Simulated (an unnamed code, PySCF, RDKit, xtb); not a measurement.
# Isomers of SnH3I, a sample narrowed down, part 2 of 2

Which of a sample of isomers of SnH3I is the most stable in the gas at 298.15 K, and what are its properties? The sample is small against all isomers, and the most stable one of this formula need not be in it.

xtb, the unnamed code and PySCF; isolated molecules. Earlier steps stand in the parts before.

## Step 13: Frequencies after a tight-binding relaxation (GFN2-xTB)

Contents of start.xyz:

```xyz
5
c156b
I     -2.086287     0.628993    -1.117996
Sn    -0.513320    -0.407008     0.816133
H      1.038039     0.276597     0.610297
H     -0.501294    -2.099606     0.589437
H     -1.212982     0.033124     2.310525
```

On the command line:

```
$ xtb start.xyz --gfn 2 --ohess tight
```

The program printed (excerpt; [...] marks lines left out):

```text
* xtb version 6.7.1
[...]
          :  # basis functions                  23          :
[...]
          :  # electrons                        14          :
[...]
          :  Hamiltonian                  GFN2-xTB          :
[...]
          :  net charge                          0          :
          :  unpaired electrons                  0          :
[...]
   *** convergence criteria satisfied after 14 iterations ***
[...]
   *** GEOMETRY OPTIMIZATION CONVERGED AFTER 8 ITERATIONS ***
[...]
   *** convergence criteria satisfied after 3 iterations ***
[...]
         ::                     SUMMARY                     ::
         :::::::::::::::::::::::::::::::::::::::::::::::::::::
         :: total energy              -7.470637317376 Eh    ::
         :: gradient norm              0.000066208354 Eh/a0 ::
         :: HOMO-LUMO gap              4.670398366229 eV    ::
         ::.................................................::
         :: SCC energy                -7.487778480636 Eh    ::
         :: -> isotropic ES            0.002491018083 Eh    ::
         :: -> anisotropic ES          0.000225724764 Eh    ::
         :: -> anisotropic XC         -0.003900083797 Eh    ::
         :: -> dispersion             -0.002652178281 Eh    ::
         :: repulsion energy           0.017141163260 Eh    ::
         :: add. restraining           0.000000000000 Eh    ::
         :: total charge               0.000000000000 e     ::
         :::::::::::::::::::::::::::::::::::::::::::::::::::::
[...]
         7        2.0000           -0.4189631             -11.4006 (HOMO)
         8                         -0.2473291              -6.7302 (LUMO)
[...]
     #   Z          covCN         q      C6AA      α(0)
     1  53          0.875    -0.142   382.326    33.754
     2  50          3.673     0.135   328.268    33.056
     3   1          0.933     0.002     3.017     2.716
     4   1          0.933     0.002     3.017     2.716
     5   1          0.933     0.002     3.018     2.716
[...]
          | TOTAL ENERGY               -7.470637317377 Eh   |
          | TOTAL ENTHALPY             -7.446918698447 Eh   |
          | TOTAL FREE ENERGY          -7.480475664782 Eh   |
          | GRADIENT NORM               0.000066196344 Eh/α |
[...]
```

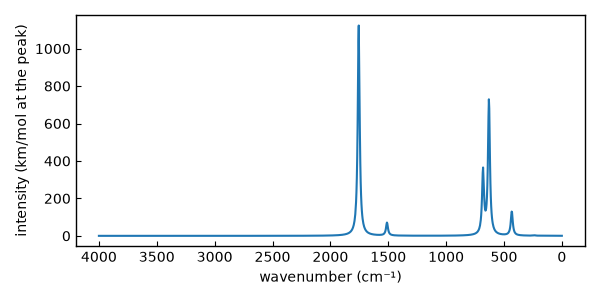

Harmonic infrared spectrum, unscaled, lines broadened by 10 cm⁻¹.

## Step 14: Electronic excitations (TD-PBE0/def2-SVPD)

An in-house driver calls PySCF's response routines at TD-PBE0/def2-SVPD; it has no typed input.

The program printed:

```text
coarse grid: 23472 points
cycle   1  E = -511.1403040224  dE = -5.247e+01  |g| = 3.696e+00  |ddm| = 1.188e+01
cycle   2  E = -506.0667723512  dE =  5.074e+00  |g| = 3.783e+00  |ddm| = 4.156e+01
cycle   3  E = -512.3934293032  dE = -6.327e+00  |g| = 1.746e+00  |ddm| = 4.066e+01
cycle   4  E = -513.7929081620  dE = -1.399e+00  |g| = 2.837e-01  |ddm| = 2.557e+00
cycle   5  E = -513.8289383176  dE = -3.603e-02  |g| = 8.236e-02  |ddm| = 7.701e-01
cycle   6  E = -513.8300913023  dE = -1.153e-03  |g| = 3.785e-02  |ddm| = 1.482e-01
cycle   7  E = -513.8306380143  dE = -5.467e-04  |g| = 5.371e-03  |ddm| = 6.268e-02
cycle   8  E = -513.8306485276  dE = -1.051e-05  |g| = 1.459e-03  |ddm| = 9.563e-03
cycle   9  E = -513.8306493424  dE = -8.148e-07  |g| = 4.269e-04  |ddm| = 2.684e-03
final grid: 44208 points
cycle  10  E = -513.8306253322  dE = -3.524e-08  |g| = 4.008e-04  |ddm| = 1.433e-03
cycle  11  E = -513.8306253186  dE =  1.353e-08  |g| = 4.561e-04  |ddm| = 1.237e-03
cycle  12  E = -513.8306254033  dE = -8.465e-08  |g| = 4.450e-05  |ddm| = 6.872e-04
cycle  13  E = -513.8306254038  dE = -5.329e-10  |g| = 4.374e-06  |ddm| = 6.756e-05
converged SCF energy = -513.8306254038

Static polarisability (au): isotropic 79.090, principal 68.946 68.948 99.375

Singlet excitations
state   eV       nm        f      main configurations
  1   4.6930    264.2   0.01081   H->L 0.93
  2   4.6930    264.2   0.01081   H-1->L 0.93
  3   6.1657    201.1   0.00800   H->L+1 0.98
  4   6.1658    201.1   0.00800   H-1->L+1 0.98
  5   6.6507    186.4   0.08246   H-2->L 0.44, H->L+2 0.15, H-1->L+3 0.15
  6   6.7459    183.8   0.00000   H-1->L+2 0.28, H->L+3 0.28, H->L+2 0.21
  7   6.8120    182.0   0.00019   H->L+3 0.49, H-1->L+2 0.48
  8   6.8120    182.0   0.00019   H-1->L+3 0.49, H->L+2 0.48

Triplet excitations (Tamm-Dancoff, eV): 4.2656 4.2656 5.5051
```

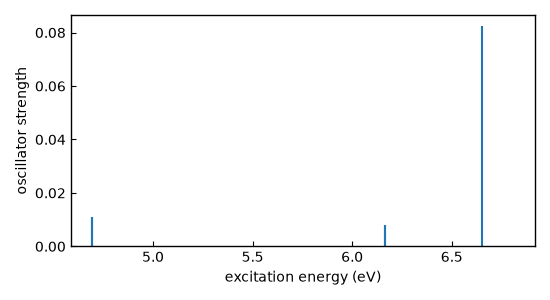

Vertical excitations as sticks.

The roots found:

```
excited state  energy (eV)  strength
            1        4.693    0.0108
            2        4.693    0.0108
            3        6.166    0.0080
            4        6.166    0.0080
            5        6.651    0.0825
            6        6.746    0.0000
            7        6.812    0.0002
            8        6.812    0.0002
```

## Step 15: The cation at the same geometry (PBE0/def2-TZVPD)

Contents of input.yaml:

```yaml
crystal:
  periodic: [false, false, false]
  atoms:
    - {symbol: I, position_ang: [-2.086287, 0.628993, -1.117996]}
    - {symbol: Sn, position_ang: [-0.513320, -0.407008, 0.816133]}
    - {symbol: H, position_ang: [1.038039, 0.276597, 0.610297]}
    - {symbol: H, position_ang: [-0.501294, -2.099606, 0.589437]}
    - {symbol: H, position_ang: [-1.212982, 0.033124, 2.310525]}
basis:
  gaussian: {orbitals: def2-TZVPD}
total_charge: 1
magnetization: {spin_polarized: true, initial_magnetization: 1}
hamiltonian: {xc: pbe0}
```

On the command line:

```
$ dft run input.yaml --threads 2 --pin off --max-ram 5220MiB --events-out events.jsonl --progress --plain --runs-dir runs
```

The program printed:

```text
Warning: RAYON_NUM_THREADS=2 ignored (pool sized by the plan → 2); use --threads N
[... 2 set-up lines as earlier in the session ...]
  parameter a = 0.25
  parameter kappa = 0.804
  parameter beta = 0.06672455060314922
  exchange = (1 - a)*pbe_x(kappa = kappa, mu = beta*pi^2/3) + a*exact_x
  correlation = pbe_c(beta = beta)
1100 factors; their error is unknown
mean field evaluation 1: about -13972.0793 eV, gradient 9.6e0 eV
mean field evaluation 2: about -13972.3322 eV, gradient 7.9e0 eV
mean field evaluation 4: about -13972.5786 eV, gradient 5.6e-1 eV
mean field evaluation 8: about -13972.8869 eV, gradient 4.9e-1 eV
mean field evaluation 16: about -13972.8873 eV, gradient 4.2e-4 eV
mean field evaluation 32: about -13972.8873 eV, gradient 1.3e-1 eV
mean field evaluation 64: about -13972.8873 eV, gradient 1.1e-3 eV
mean field -13972.88734344 eV, -513.4941387084 hartree, gradient 2.5e-6 eV, S^2 0.754595; 2 other end points of the search recorded, 0 dependent functions left out
reference -13972.88737597 eV, -513.4941399037 hartree; 25, 24 occupied and 117, 118 virtual orbitals, 1100 factors
Total energy: -13972.88737597 eV, -513.4941399037 hartree
```

Wall time 77 s (2 threads of Arm Neoverse V2, shared host); peak memory 0.58 GiB.

Difference from the parent: 9.64 eV.

## Step 16: The anion at the same geometry (PBE0/def2-TZVPD)

input.yaml: that of step 15 with these lines changed.

```diff
@@ -10,4 +10,5 @@
   gaussian: {orbitals: def2-TZVPD}
-total_charge: 1
+total_charge: -1
 magnetization: {spin_polarized: true, initial_magnetization: 1}
 hamiltonian: {xc: pbe0}
+scf: {lower_state_search: off}
```

On the command line:

```
$ dft run input.yaml --threads 2 --pin off --max-ram 5220MiB --events-out events.jsonl --progress --plain --runs-dir runs
```

The program printed (excerpt; [...] marks lines left out):

```text
Warning: RAYON_NUM_THREADS=2 ignored (pool sized by the plan → 2); use --threads N
[... 2 set-up lines as earlier in the session ...]
[...]
1100 factors; their error is unknown
[...]
mean field -13982.57177015 eV, -513.8500348256 hartree, gradient 4.7e-6 eV, S^2 0.752135; 0 other end points of the search recorded, 0 dependent functions left out
reference -13982.57181453 eV, -513.8500364562 hartree; 26, 25 occupied and 116, 117 virtual orbitals, 1100 factors
Total energy: -13982.57181453 eV, -513.8500364562 hartree
Checks for a lower state left out: stability, starts, cluster_reference, orbital_swaps, neighbouring_geometries, increment
```

Run time: 3.3 s. Hardware: 2 threads of Arm Neoverse V2, shared host.

Parent less the species with the added electron: 0.04 eV.

## Step 17: The triplet at the same geometry (PBE0/def2-TZVPD)

input.yaml: that of step 16 with these lines changed.

```diff
@@ -9,6 +9,8 @@
 basis:
-  gaussian: {orbitals: def2-TZVPD}
-total_charge: -1
-magnetization: {spin_polarized: true, initial_magnetization: 1}
-hamiltonian: {xc: pbe0}
-scf: {lower_state_search: off}
+  gaussian:
+    orbitals: def2-TZVPD
+magnetization:
+  spin_polarized: true
+  initial_magnetization: 2
+hamiltonian:
+  xc: {name: PBE0}
```

On the command line:

```
$ dft run input.yaml --threads 2 --pin off --max-ram 5220MiB --events-out events.jsonl --progress --plain --runs-dir runs
```

The program printed (excerpt; [...] marks lines left out):

```text
Warning: RAYON_NUM_THREADS=2 ignored (pool sized by the plan → 2); use --threads N
[... 7 set-up lines as earlier in the session ...]
1100 factors; their error is unknown
mean field evaluation 1: about -13976.6642 eV, gradient 1.0e1 eV
mean field evaluation 2: about -13975.0296 eV, gradient 1.7e1 eV
mean field evaluation 4: about -13977.6526 eV, gradient 1.4e0 eV
mean field evaluation 8: about -13977.6719 eV, gradient 1.3e-1 eV
mean field evaluation 16: about -13977.9845 eV, gradient 1.2e-3 eV
mean field evaluation 32: about -13977.9845 eV, gradient 7.8e-5 eV
mean field evaluation 64: about -13977.9846 eV, gradient 7.7e-3 eV
mean field -13977.98458213 eV, -513.6814587751 hartree, gradient 1.9e-6 eV, S^2 2.004869; 4 other end points of the search recorded, 0 dependent functions left out
reference -13977.98463956 eV, -513.6814608856 hartree; 26, 24 occupied and 116, 118 virtual orbitals, 1100 factors
Total energy: -13977.98463956 eV, -513.6814608856 hartree
```

Run time: 84 s. Hardware: 2 threads of Arm Neoverse V2, shared host; peak memory 0.59 GiB.

It lies 4.54 eV above the singlet.

## Step 18: Stability of the closed-shell solution (PBE0/def2-SVP)

Contents of run.py:

```python
from pyscf import gto, dft

mol = gto.M(
    atom='''
I       -2.086287       0.628993      -1.117996
Sn      -0.513320      -0.407008       0.816133
H        1.038039       0.276597       0.610297
H       -0.501294      -2.099606       0.589437
H       -1.212982       0.033124       2.310525
''',
    ecp={'I': 'def2-svp', 'Sn': 'def2-svp'},
    charge=0,
    max_memory=3720,
    verbose=3,
    basis='def2-svp',
)

mf = dft.RKS(mol)
mf.xc = 'pbe0'
mf = mf.density_fit(auxbasis='def2-universal-jkfit')
mf.grids.level = 3
mf.max_cycle = 100
mf.kernel()
if not mf.converged:
    mf = mf.newton().run(mf.mo_coeff, mf.mo_occ)

e_final = mf.e_tot
print('Final energy', e_final)
mo_i, mo_e, stable_i, stable_e = mf.stability(internal=True, external=True, return_status=True)
print('stable: internal', stable_i, 'external', stable_e)
```

On the command line:

```
$ OMP_NUM_THREADS=2 python run.py
```

The program printed:

```text
converged SCF energy = -513.828488150962
Final energy -513.8284881509617
<class 'pyscf.df.df_jk.DFRKS'> wavefunction is stable in the internal stability analysis
<class 'pyscf.df.df_jk.DFRKS'> wavefunction is stable in the real -> complex stability analysis
<class 'pyscf.df.df_jk.DFRKS'> wavefunction is stable in the RHF/RKS -> UHF/UKS stability analysis
stable: internal True external True
```

## Step 19: What came out

The summary covers parts 1 to 2.

```
                                                   quantity                                                                  value
                                     lowest structure found                                                [SnH3][I], singlet, C3v
                                              next finalist                     [SnH2][H][I] ‡, triplet, 63.9 kcal/mol higher in G
                  share at equilibrium, among the finalists                                                                100.0 %
                                                     funnel  2 starts, 1 minima at GFN2-xTB, 2 screening runs, 2 relaxed, 2 ranked
harmonic wavenumbers, lowest and highest (PBE0-D4/def2-SVP)                                                      208 and 1962 cm⁻¹
                        rotational constants, same geometry                                                    2.086, 0.03651 cm⁻¹
                            dipole moment (PBE0/def2-TZVPD)                                                                 2.02 D
                              HOMO energy (PBE0/def2-TZVPD)                                                               -7.53 eV
                              LUMO energy (PBE0/def2-TZVPD)                                                               -1.50 eV
                            HOMO–LUMO gap (PBE0/def2-TZVPD)                                                                6.04 eV
                      lowest excitation (TD-PBE0/def2-SVPD)                                                    4.69 eV (f = 0.011)
        lowest triplet excitation, same level, Tamm-Dancoff                                                                4.27 eV
                                 vertical ionisation energy                                                                9.64 eV
                                 vertical electron affinity                                                                0.04 eV
                              vertical triplet less singlet                                                               +4.54 eV
```

**Reading.** The search ends on `[SnH3][I]`. Among the finalists first place is clear (63.9 kcal/mol); structures outside the list aren't covered. PBE0-D4/def2-SVP, HF/def2-TZVP and MP2/def2-TZVP already put its bonding pattern lowest among the structures in one piece. Spin-orbit coupling, which matters for elements this heavy, is left out. Lowest found is not proven lowest: the search is finite, and each finalist counts with one conformer. Only 1 drawn pattern was tried, so whole families of isomers are missing, and the result ranks this sample alone.

‡ marks the bonded skeleton alone, with all bonds drawn single: no Lewis structure was assigned that passes a check against the bond lengths.
